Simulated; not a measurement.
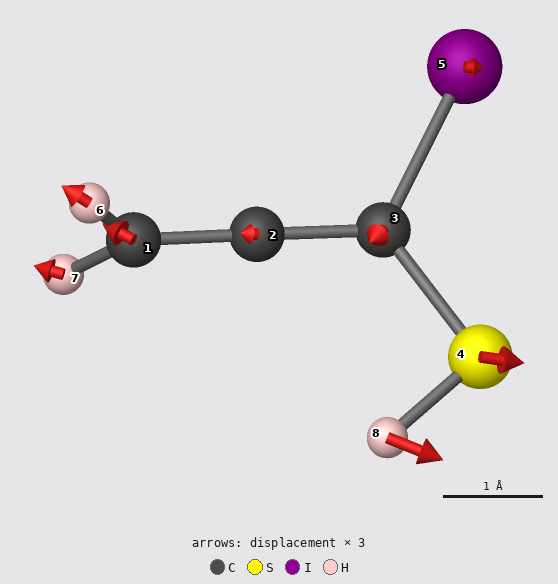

A relaxation of C3H3IS (coarse preliminary run). The starting structure is drawn; red arrows show the displacements, 3 times their true length. The two geometries are superimposed by the best rigid fit.

A ball-and-stick model, seen at a tilt.

The start comes from a force field.

The calculation used an electronic-structure code, RKS PBE-D4/def2-SVP. Settings: force threshold 0.03 eV/Å; at most 200 steps.

Q: What did the optimiser do to the structure, and how much energy did it gain?

A: The largest move after the best rigid fit is that of H8, 0.21 Å. By element the largest moves are H 0.21 Å, S 0.16 Å, C 0.13 Å, I 0.07 Å. Some distances before and after: C3–I5 2.024 → 2.142 Å, C3–S4 1.704 → 1.774 Å, C1–H6 1.053 → 1.106 Å, C1–C2 1.288 → 1.320 Å. Bond angles that change, for instance: C2–C3–S4 119.0° → 128.9°, S4–C3–I5 120.1° → 111.3°, C2–C1–H6 125.9° → 121.6°. The energy falls by 9.25 kcal/mol in 7 accepted moves (8 points after the start). The largest force component goes from 2.8 to 0.0095 eV/Å. The line search rejected the trial step at point 7 of the run, counted from 0. Cost: 11 s on 4 threads of Arm Neoverse V1 (shared host).
